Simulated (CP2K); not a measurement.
# A workflow on C2H4FNSi (SMILES [H]/N=C1\[SiH2]C1F)

Aim: a structure relaxation (singlet C2H4FNSi, AM1), then energy and forces (doublet C2H4FNSi−, AM1), then a structure relaxation (doublet C2H4FNSi−, AM1) of C2H4FNSi. 

The results are computed with CP2K 2026.2.

3 further runs of the same task are left out: 3 set aside as unsound or not needed.

## 1. The molecule

C2H4FNSi: 9 atoms, total charge 0, spin state singlet. SMILES: `[H]/N=C1\[SiH2]C1F`. The coordinates come from a GFN2-xTB relaxation. The run starts from this shape.

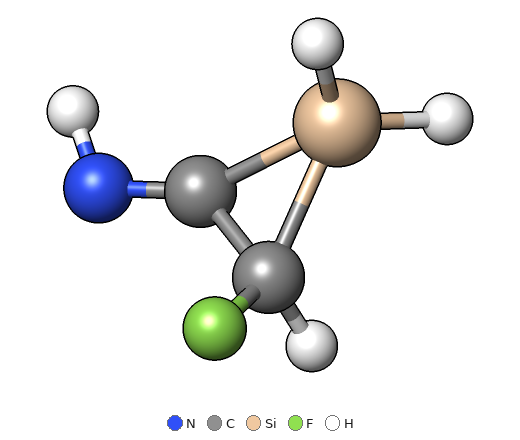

The structure, seen from a chosen angle (nitrogen blue, carbon grey, silicon light orange, fluorine green, hydrogen white).

## 2. A geometry optimisation at AM1 (run 1)

run.inp reads:

```
&GLOBAL
   PROJECT_NAME run
   RUN_TYPE GEO_OPT
   PRINT_LEVEL LOW
&END

# ionic moves
&MOTION
   &GEO_OPT
      OPTIMIZER LBFGS
      MAX_ITER 100
      MAX_FORCE 4.5E-04
      RMS_FORCE 3.0E-04
   &END
   # extra output
   &PRINT
      &TRAJECTORY
         &EACH
            GEO_OPT 1
         &END
      &END
      &FORCES ON
         &EACH
            GEO_OPT 1
         &END
      &END
      &RESTART OFF
      &END
      &RESTART_HISTORY OFF
      &END
   &END
&END

&FORCE_EVAL
   METHOD Quickstep
   &DFT
      # Quickstep
      &QS
         METHOD AM1
         EPS_DEFAULT 1.0E-10
         &SE
            &COULOMB
               CUTOFF [angstrom] 50
               RC_RANGE [angstrom] 0
            &END
            &EXCHANGE
               CUTOFF [angstrom] 50
               RC_RANGE [angstrom] 0
            &END
         &END
      &END
      # no periodic images
      &POISSON
         PERIODIC NONE
         POISSON_SOLVER ANALYTIC
      &END
      &SCF
         SCF_GUESS ATOMIC
         EPS_SCF 1.0E-06
         MAX_SCF 100
         &DIAGONALIZATION
            ALGORITHM STANDARD
         &END
         &MIXING
            METHOD DIRECT_P_MIXING
            ALPHA 0.4
         &END
      &END
      # extra output
      &PRINT
         &MOMENTS
            PERIODIC F
            REFERENCE COM
            MAX_MOMENT 1
         &END
         &MULLIKEN OFF
         &END
         &HIRSHFELD OFF
         &END
      &END
   &END
   &SUBSYS
      # box in angstrom
      &CELL
         ABC 15.8 15.8 15.9
         PERIODIC NONE
      &END
      &COORD
         N     -0.394560     1.412490    -1.326360
         C     -0.211480     0.434550    -0.574820
         Si     0.832920    -0.954510     0.177960
         C     -0.704230     0.042370     0.773670
         F     -0.726180     0.996210     1.763740
         H      0.177880     1.459360    -2.168160
         H      2.141030    -0.562440     0.658860
         H      0.544710    -2.350240    -0.082110
         H     -1.660100    -0.477790     0.777220
      &END
      &TOPOLOGY
         &CENTER_COORDINATES
         &END
      &END
   &END
&END
```

On the command line:

```console
$ OMP_NUM_THREADS=1 cp2k.psmp -i run.inp > run.out 2>&1
```

Log:

```text
CP2K| version string:                                       CP2K version 2026.2
[...]
 GLOBAL| Method name                                                        CP2K
[...]
 GLOBAL| Run type                                                        GEO_OPT
[...]
                             - Atoms:                                          9
[...]
                             - Spherical basis functions:                     24
[...]
 Number of electrons:                                                         28
[...]
     1 P_Mix/Diag. 0.40E+00    0.0     0.78592351       -33.3966057032 -3.34E+01
[...]
  *** SCF run converged in    18 steps ***
[...]
 ENERGY| Total FORCE_EVAL ( QS ) energy [hartree]            -39.883344920101770
[...]
 OPT| Step number                                                              1
[...]
 OPT| Total energy [hartree]                                      -39.8851069749
[...]
 OPT| Step number                                                             27
[...]
 OPT| Total energy [hartree]                                      -39.8892665464
[...]
 OPT| Step number                                                             28
[...]
 OPT| Total energy [hartree]                                      -39.8892680285
[...]
 ***                    GEOMETRY OPTIMIZATION COMPLETED                      ***
[...]
    10 DIIS/Diag.  0.14E-06    0.0     0.00000030       -39.8892680285 -1.33E-11
  *** SCF run converged in    10 steps ***
  Core-core repulsion energy [eV]:                           1926.63674065203054
  Core Hamiltonian energy [eV]:                             -1743.60421924923617
  Two-electron integral energy [eV]:                        -2536.94941096784805
  Electronic energy [eV]:                                   -3012.07892473315997
  Total energy [eV]:                                        -1085.44218408112988
  Atomic reference energy [eV]:                              1085.19529803407067
  Heat of formation [kcal/mol]:                                -5.69332794831521
[...]
 SE_DIPOLE| Moment [Debye]         -1.71003981       2.50702031       1.14339027
 SE_DIPOLE| Derivative [a.u.]       0.00000000       0.00000000       0.00000000
 ENERGY| Total FORCE_EVAL ( QS ) energy [hartree]            -39.889268028520497
[...]
```

It took 2.2 s on 1 thread of Intel Xeon Platinum 8488C (Sapphire Rapids), shared host; peak memory 0.19 GiB.

The path in brief:

| step | energy from the first frame kept (eV) |
| --- | --- |
| 0 | 0.0000 |
| 2 | -0.0759 |
| 4 | -0.1208 |
| 6 | -0.1354 |
| 8 | -0.1435 |
| 10 | -0.1487 |
| 12 | -0.1537 |
| 14 | -0.1563 |
| 16 | -0.1580 |
| 18 | -0.1593 |
| 20 | -0.1602 |
| 22 | -0.1606 |
| 24 | -0.1609 |
| 26 | -0.1611 |
| 28 | -0.1612 |

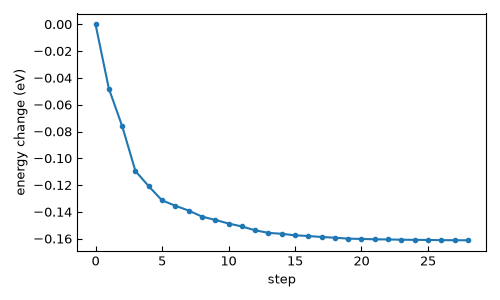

Energy along the run.

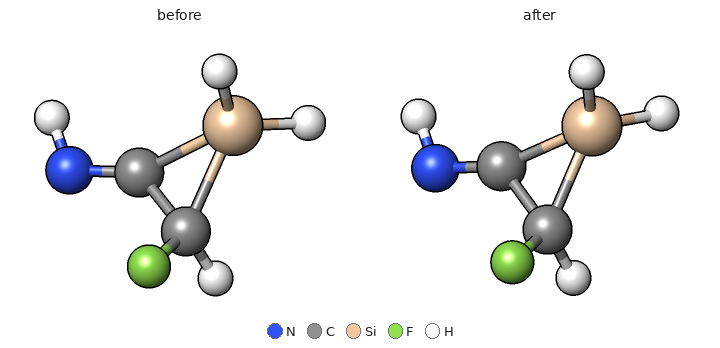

Before and after, at one scale.

After the run. Bond lengths: N1–C2 1.259 Å, C2–Si3 1.788 Å, C2–C4 1.510 Å, Si3–C4 1.875 Å, C4–F5 1.362 Å, N1–H6 1.002 Å, Si3–H7 1.452 Å, Si3–H8 1.452 Å, C4–H9 1.115 Å. Some angles: N1–C2–Si3 159.0°, N1–C2–C4 132.2°, Si3–C2–C4 68.7°, C2–Si3–C4 48.6°, C2–C4–Si3 62.6°, C2–C4–F5 118.0°, Si3–C4–F5 124.4°, C2–N1–H6 115.6°, C2–Si3–H7 119.1°, C2–Si3–H8 119.6°.

## 3. The doublet anion: energy and forces at AM1 (run 2)

job.inp reads:

```
&GLOBAL
    PROJECT job
    RUN_TYPE ENERGY_FORCE
    PRINT_LEVEL MEDIUM
&END GLOBAL

&FORCE_EVAL
    METHOD Quickstep
    &DFT
        CHARGE -1
        MULTIPLICITY 2
        UKS T
        ! Quickstep
        &QS
            METHOD AM1
            EPS_DEFAULT 1.0E-10
            &SE
                &COULOMB
                    CUTOFF [angstrom] 50
                    RC_RANGE [angstrom] 0
                &END COULOMB
                &EXCHANGE
                    CUTOFF [angstrom] 50
                    RC_RANGE [angstrom] 0
                &END EXCHANGE
            &END SE
        &END QS
        ! no periodic images
        &POISSON
            PERIODIC NONE
            POISSON_SOLVER ANALYTIC
        &END POISSON
        ! SCF settings
        &SCF
            SCF_GUESS ATOMIC
            EPS_SCF 1.0E-06
            MAX_SCF 100
            &DIAGONALIZATION
                ALGORITHM STANDARD
            &END DIAGONALIZATION
            &MIXING
                METHOD DIRECT_P_MIXING
                ALPHA 0.4
            &END MIXING
        &END SCF
        ! extra output
        &PRINT
            &MOMENTS
                PERIODIC F
                REFERENCE COM
                MAX_MOMENT 1
            &END MOMENTS
            &MO ON
                ENERGIES T
                OCCUPATION_NUMBERS T
                NDIGITS 6
                &EACH
                    QS_SCF 0
                &END EACH
                ADD_LAST NUMERIC
            &END MO
            &HIRSHFELD OFF
            &END HIRSHFELD
        &END PRINT
    &END DFT
    ! structure
    &SUBSYS
        &CELL
            ABC 15.8 15.6 16
            PERIODIC NONE
        &END CELL
        &COORD
            N      7.221268     9.677169     6.788037
            C      7.538257     8.789283     7.622262
            Si     8.461117     7.451931     8.367359
            C      6.958738     8.403726     8.962484
            F      6.979630     9.331124     9.959646
            H      7.784114     9.713145     5.959878
            H      9.779916     7.722271     8.912691
            H      8.259965     6.092660     7.896683
            H      5.952801     7.927651     8.900848
        &END COORD
        &TOPOLOGY
            &CENTER_COORDINATES
            &END CENTER_COORDINATES
        &END TOPOLOGY
    &END SUBSYS
    ! extra output
    &PRINT
        &FORCES ON
        &END FORCES
    &END PRINT
&END FORCE_EVAL
```

On the command line:

```console
$ OMP_NUM_THREADS=1 cp2k.psmp job.inp > job.out
```

Log:

```text
CP2K| version string:                                       CP2K version 2026.2
[...]
 GLOBAL| Method name                                                        CP2K
[...]
 GLOBAL| Run type                                                   ENERGY_FORCE
[...]
                             - Atoms:                                          9
[...]
                             - Spherical basis functions:                     24
[...]
 Number of electrons:                                                         15
[...]
     1 P_Mix/Diag. 0.40E+00    0.0     0.38603083       -33.6437460340 -3.36E+01
[...]
    32 DIIS/Diag.  0.20E-06    0.0     0.00000099       -39.9096728503 -6.30E-12
  *** SCF run converged in    32 steps ***
  Core-core repulsion energy [eV]:                           1926.63668116093481
  Core Hamiltonian energy [eV]:                             -1776.32560210100019
  Two-electron integral energy [eV]:                        -2472.61701315751361
  Electronic energy [eV]:                                   -3012.63410867975699
  Total energy [eV]:                                        -1085.99742751882218
  Atomic reference energy [eV]:                              1085.19529803407067
  Heat of formation [kcal/mol]:                               -18.49754681604120
[...]
 SE_DIPOLE| Moment [Debye]          0.18316432      -0.23339701       0.55572368
 SE_DIPOLE| Derivative [a.u.]       0.00000000       0.00000000       0.00000000
 ENERGY| Total FORCE_EVAL ( QS ) energy [hartree]            -39.909672850293106
 FORCES| Atomic forces [hartree/bohr]
 FORCES|   Atom     x               y               z               |f|
 FORCES|      1 -6.51339609E-03  1.54247146E-02 -7.94621448E-03   1.85334420E-02
 FORCES|      2 -8.63800652E-03 -5.04873318E-03  1.09662628E-02   1.48446551E-02
 FORCES|      3  2.99344654E-02 -2.40165764E-02 -7.67565995E-03   3.91380112E-02
 FORCES|      4 -1.77613494E-02  1.36923034E-02 -1.47744535E-03   2.24750428E-02
 FORCES|      5 -3.11466428E-03  5.96795601E-03  4.30379150E-03   7.99000962E-03
 FORCES|      6  2.16635443E-03 -3.84475620E-03  1.00750875E-03   4.52662298E-03
 FORCES|      7  2.56302466E-03  2.44817109E-04  2.23801109E-03   3.41141091E-03
 FORCES|      8  2.84580533E-05 -3.35209269E-03 -1.44033671E-03   3.64854835E-03
 FORCES|      9  1.33511370E-03  9.32367380E-04  2.40823130E-05   1.62862441E-03
 FORCES| Sum     9.99200722E-16 -9.15933995E-16 -3.19189120E-16
 FORCES| Total atomic force                                       1.39255839E-15
[...]
```

It took 1.4 s on 1 thread of Intel Xeon Platinum 8488C (Sapphire Rapids), shared host; peak memory 0.19 GiB.

## 4. The doublet anion: a structure relaxation at AM1 (run 3)

gas.inp reads:

```
&GLOBAL
  PROJECT_NAME gas
  RUN_TYPE GEO_OPT
  PRINT_LEVEL LOW
&END GLOBAL

&FORCE_EVAL
  METHOD Quickstep
  &DFT
    CHARGE -1
    MULTIPLICITY 2
    SPIN_POLARIZED T
    ! Quickstep
    &QS
      METHOD AM1
      EPS_DEFAULT 1.0E-10
      &SE
        &COULOMB
          CUTOFF [angstrom] 50
          RC_RANGE [angstrom] 0
        &END COULOMB
        &EXCHANGE
          CUTOFF [angstrom] 50
          RC_RANGE [angstrom] 0
        &END EXCHANGE
      &END SE
    &END QS
    &POISSON
      PERIODIC NONE
      POISSON_SOLVER ANALYTIC
    &END POISSON
    &SCF
      SCF_GUESS ATOMIC
      EPS_SCF 1.0E-06
      MAX_SCF 100
      &DIAGONALIZATION
        ALGORITHM STANDARD
      &END DIAGONALIZATION
      &MIXING
        METHOD DIRECT_P_MIXING
        ALPHA 0.4
      &END MIXING
    &END SCF
    &PRINT
      &MOMENTS
        PERIODIC F
        REFERENCE COM
        MAX_MOMENT 1
      &END MOMENTS
      &MULLIKEN OFF
      &END MULLIKEN
      &HIRSHFELD OFF
      &END HIRSHFELD
    &END PRINT
  &END DFT
  ! structure
  &SUBSYS
    &CELL
      ABC 15.8 15.6 16
      PERIODIC NONE
    &END CELL
    &COORD
      N      7.221268     9.677169     6.788037
      C      7.538257     8.789283     7.622262
      Si     8.461117     7.451931     8.367359
      C      6.958738     8.403726     8.962484
      F      6.979630     9.331124     9.959646
      H      7.784114     9.713145     5.959878
      H      9.779916     7.722271     8.912691
      H      8.259965     6.092660     7.896683
      H      5.952801     7.927651     8.900848
    &END COORD
    &TOPOLOGY
      &CENTER_COORDINATES
      &END CENTER_COORDINATES
    &END TOPOLOGY
  &END SUBSYS
&END FORCE_EVAL

! ionic moves
&MOTION
  &GEO_OPT
    OPTIMIZER LBFGS
    MAX_ITER 100
    MAX_FORCE 4.5E-04
    RMS_FORCE 3.0E-04
  &END GEO_OPT
  ! extra output
  &PRINT
    &TRAJECTORY
      &EACH
        GEO_OPT 1
      &END EACH
    &END TRAJECTORY
    &FORCES ON
      &EACH
        GEO_OPT 1
      &END EACH
    &END FORCES
    &RESTART OFF
    &END RESTART
    &RESTART_HISTORY OFF
    &END RESTART_HISTORY
  &END PRINT
&END MOTION
```

On the command line:

```console
$ OMP_NUM_THREADS=1 cp2k.psmp gas.inp > gas.out
```

Log:

```text
CP2K| version string:                                       CP2K version 2026.2
 CP2K| Input file name                                                   gas.inp

[... 247 lines left out ...]
  Step     Update method      Time    Convergence         Total energy    Change
[... 377 lines left out ...]
 OPT| Convergence limit for maximum step size                       0.0030000000
[... 361 lines left out ...]
  *** SCF run converged in    28 steps ***
[... 351 lines left out ...]
  Total energy [eV]:                                        -1086.77239876891394
[... 315 lines left out ...]
 OPT| Maximum step size is converged                                          NO
[... 327 lines left out ...]
  Total energy [eV]:                                        -1087.18325298713125
[... 320 lines left out ...]
  Heat of formation [kcal/mol]:                               -45.86451958092439
[... 287 lines left out ...]
 OPT| RMS step size is converged                                              NO
[... 282 lines left out ...]
 write_final_structure: Done!
[... 27 lines left out ...]
 -------------------------------------------------------------------------------
```

Wall time 8.1 s (1 thread of Intel Xeon Platinum 8488C (Sapphire Rapids), shared host); peak memory 0.19 GiB.

The run stopped without converging.

## 5. What came out

| quantity | value |
| --- | --- |
| run 1, AM1: total energy at the end | -39.88927 Eh |
| run 1, AM1: dipole moment | 3.24 D |
| run 1, AM1: heat of formation | -5.7 kcal/mol |
| doublet anion, run 2: total energy | -39.90967 Eh |
| doublet anion, run 2: HOMO energy (highest over α and β) | -0.95 eV |
| doublet anion, run 2: heat of formation at this unrelaxed shape | -18.5 kcal/mol |
| doublet anion, run 2: largest force on an atom | 2.013 eV/Å |
| doublet anion, run 3 | no result (not converged) |

In words: The optimisation (run 1, AM1) took 28 steps and changed the energy by -0.161 eV. 1 of the 3 runs did not end normally.
